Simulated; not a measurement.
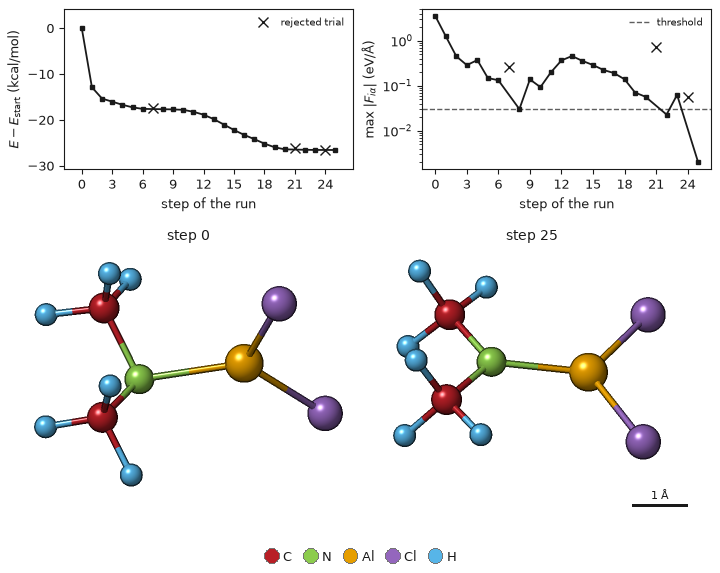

First and last geometry of a relaxation of C2H6AlCl2N (coarse preliminary run), with the history of the run. Style: ball-and-stick. Shown at a tilt.

The start comes from a force field.

Computed with RKS PBE-D4/def2-SVP.

Input
```yaml
crystal:
  periodic: [false, false, false]
  atoms:
    - {symbol: C, position_ang: [-1.220300, -0.704500, 0.191800]}
    - {symbol: N, position_ang: [0.103800, -0.278200, 0.512100]}
    - {symbol: C, position_ang: [1.010800, -0.870600, -0.460100]}
    - {symbol: Al, position_ang: [0.354600, 1.662300, 0.494000]}
    - {symbol: Cl, position_ang: [0.879000, 2.713600, 2.319500]}
    - {symbol: Cl, position_ang: [-0.119200, 2.795600, -1.361800]}
    - {symbol: H, position_ang: [-1.350700, -1.762500, 0.227200]}
    - {symbol: H, position_ang: [-1.515500, -0.291200, -0.843900]}
    - {symbol: H, position_ang: [-1.970600, -0.215200, 0.966700]}
    - {symbol: H, position_ang: [0.838300, -0.526700, -1.461100]}
    - {symbol: H, position_ang: [2.078000, -0.605300, -0.154800]}
    - {symbol: H, position_ang: [0.988900, -1.972500, -0.395600]}
basis:
  gaussian: {orbitals: def2-SVP}
hamiltonian: {xc: pbe, dispersion: d4}
relax: {f_tol: 0.03, max_steps: 200}
```

Launched with:
```bash
dft run in.yaml --threads 4 --pin off --events-out ev --progress --plain --max-ram 11315MiB
```

Did the run converge, and what did it change?

It converged. After 22 accepted moves (25 points after the start) the energy has fallen by 26.5 kcal/mol. The largest force component goes from 3.5 to 0.002 eV/Å. The line search rejected the trial steps at points 7, 21, 24 of the run, counted from 0. The forces were under the threshold at step 22 (counted from 0), but the run went on from there. The largest move after the best rigid fit is that of Cl6, 2.58 Å. Largest moves by element: Cl 2.58 Å, H 1.18 Å, N 0.59 Å, C 0.52 Å, Al 0.17 Å. Some distances before and after: N2–Al4 1.957 → 1.780 Å, Al4–Cl6 2.225 → 2.107 Å, C1–H9 1.184 → 1.108 Å, Al4–Cl5 2.171 → 2.107 Å. Bond angles that change, for instance: C3–N2–Al4 108.5° → 123.2°, C1–N2–Al4 114.4° → 123.2°, C1–N2–C3 107.9° → 113.6°. The run took 23 s on 4 threads of Intel Xeon 6975P-C (shared host).
